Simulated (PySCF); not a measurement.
**EPR calculation of C₃H₆NS₂Si**

The run: EPR calculation of C₃H₆NS₂Si, multiplicity 2. Method and program: UKS B3LYP, pcH-1 on C H N S Si, non-relativistic, mean-field spin-orbit, GIAO (PySCF 2.14.0).

It belongs to a series of runs on one base structure; here: H added to sp C.

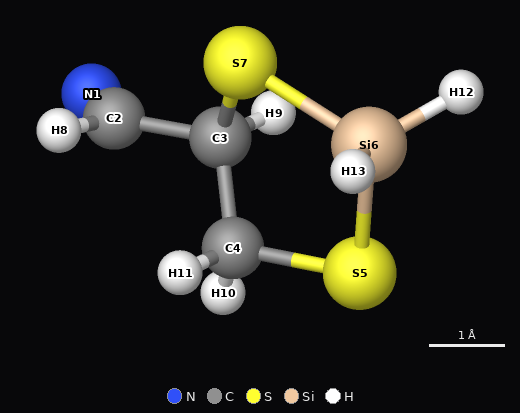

**Figure 1.** The structure (ball-and-stick view, seen at a tilt; atoms are numbered from 1 in the order of the input). Bond lengths as drawn: C–C 1.51 to 1.52 Å, C–H 1.09 to 1.10 Å, C–N 1.22 Å, C–S 1.83 to 1.84 Å, H–Si 1.45 Å and S–Si 2.15 Å.

**Key numbers**

- outcome: converged
- total energy: −1258.564807 hartree
- ⟨S²⟩: 0.758
- isotropic g: 2.0030
- hardware: 1 CPU thread, shared host
- wall time: 1.8 min
- peak memory: 1.1 GiB

**The input**
```
{"job": {"kind": "epr", "basis": "pcH-1"}, "charge": 0, "multiplicity": 2}
N     -3.155962     0.291786    -0.372718
C     -2.146303     0.107378     0.278496
C     -0.721943     0.243936    -0.248105
C     -0.071048    -1.120910    -0.296275
S      1.637669    -0.986529    -0.924417
Si     2.150959     0.769087     0.203088
S      0.201191     1.357734     0.882894
H     -2.156128    -0.191659     1.334922
H     -0.749104     0.705113    -1.237758
H     -0.601825    -1.777833    -0.985529
H     -0.041446    -1.580271     0.692954
H      2.706041     1.742086    -0.717428
H      2.943510     0.440568     1.372149
```

The first line tells a small driver script what to run in PySCF; the rest is the geometry in Å.

Launch command:
```bash
OMP_NUM_THREADS=1 python <driver script> task.json out
```

**The program's output**
```
UKS, coarse grid
  cycle   1  E = -1258.51915024  |g| = 3.02e-01
  cycle   2  E = -1258.48006045  |g| = 4.20e-01
  cycle   3  E = -1258.55886844  |g| = 1.13e-01
  cycle   4  E = -1258.56332807  |g| = 5.27e-02
  cycle   5  E = -1258.56468505  |g| = 8.73e-03
  cycle   6  E = -1258.56475542  |g| = 4.82e-03
  cycle   7  E = -1258.56477499  |g| = 2.17e-03
  cycle   8  E = -1258.56478188  |g| = 1.27e-03
  cycle   9  E = -1258.56478474  |g| = 5.33e-04
UKS, final grid
  cycle   1  E = -1258.56480681  |g| = 6.21e-04
  cycle   2  E = -1258.56480669  |g| = 9.11e-04
  cycle   3  E = -1258.56480711  |g| = 1.16e-04
  cycle   4  E = -1258.56480714  |g| = 8.94e-05
  cycle   5  E = -1258.56480716  |g| = 4.88e-05
  cycle   6  E = -1258.56480716  |g| = 1.05e-05
E = -1258.56480716 Eh   <S^2> = 0.7584 (exact 0.7500)
g shifts (ppm)      1          2          3
  rmc          -213       -213       -213
  gc             42          8         -5
  oz_so        -536        147       2981
  total        -707        -58       2763
hyperfine (MHz)  atom isotope    a_iso     a_fc   dipolar eigenvalues
    0   14N      21.51      21.56    -45.85    -35.96     81.81
    1   13C     -68.33     -68.35    -16.93     -0.67     17.60
    2   13C     112.74     112.77    -11.34    -10.52     21.86
    3   13C      -5.53      -5.53     -0.66     -0.50      1.16
    4   33S       0.54       0.55     -1.13     -1.10      2.23
    5  29Si      -3.82      -3.83     -0.81      0.39      0.42
    6   33S       0.03       0.03     -0.84     -0.37      1.21
    7    1H     244.60     244.60     -5.68     -2.77      8.46
    8    1H      -9.31      -9.31     -8.08     -1.74      9.82
    9    1H       0.80       0.79     -2.10     -1.60      3.70
   10    1H      -0.03      -0.03     -1.78     -1.18      2.97
   11    1H      -0.04      -0.03     -0.46     -0.39      0.85
   12    1H       0.58       0.58     -0.44     -0.30      0.75
```

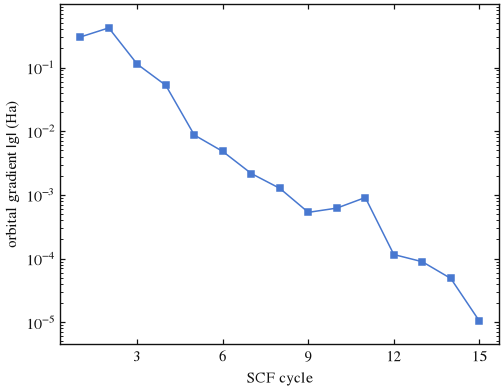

**Figure 2.** Convergence of the self-consistent field: orbital gradient |g| against the SCF cycle. All cycles printed in the log are drawn one after another.

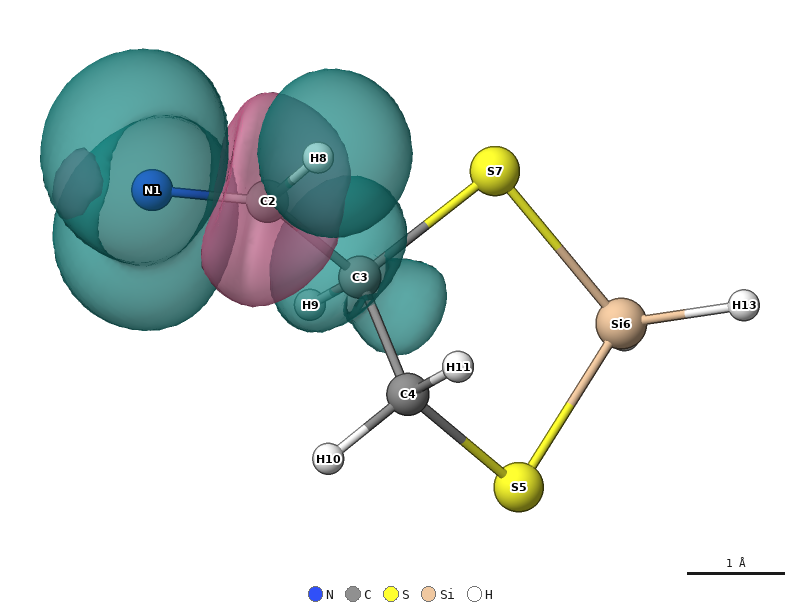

**Figure 3.** Isosurfaces of the spin density (α minus β) at +0.008 (teal) and −0.008 e/Å³ (pink), seen at a tilt. The unpaired spin (1 electron) lies mostly on N1 (about 0.8), C3 (about 0.1) and H8 (about 0.1), in electrons by Hirshfeld's partition.

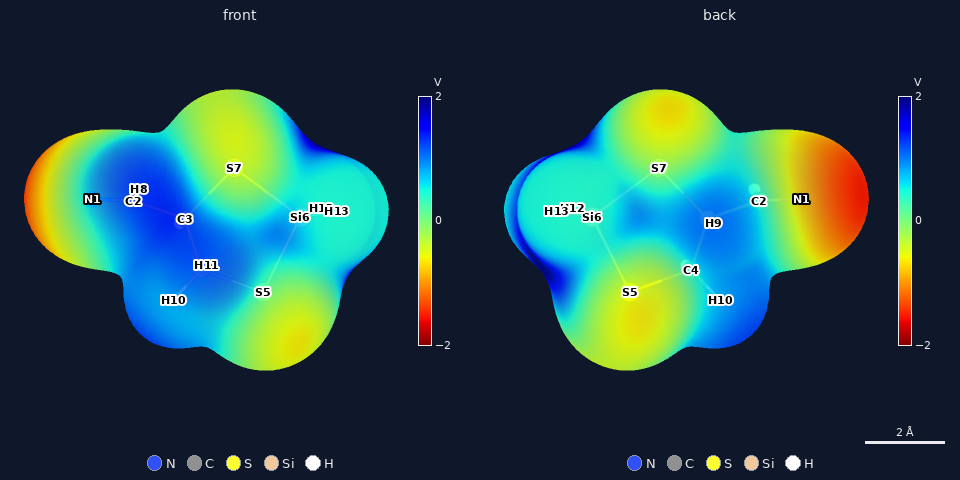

**Figure 4.** The electrostatic potential painted on the density surface at 0.002 e/bohr³, seen at a tilt and from behind; red is negative and blue positive.

Hardware used: one thread of Arm Neoverse V1. The machine was shared with other jobs.
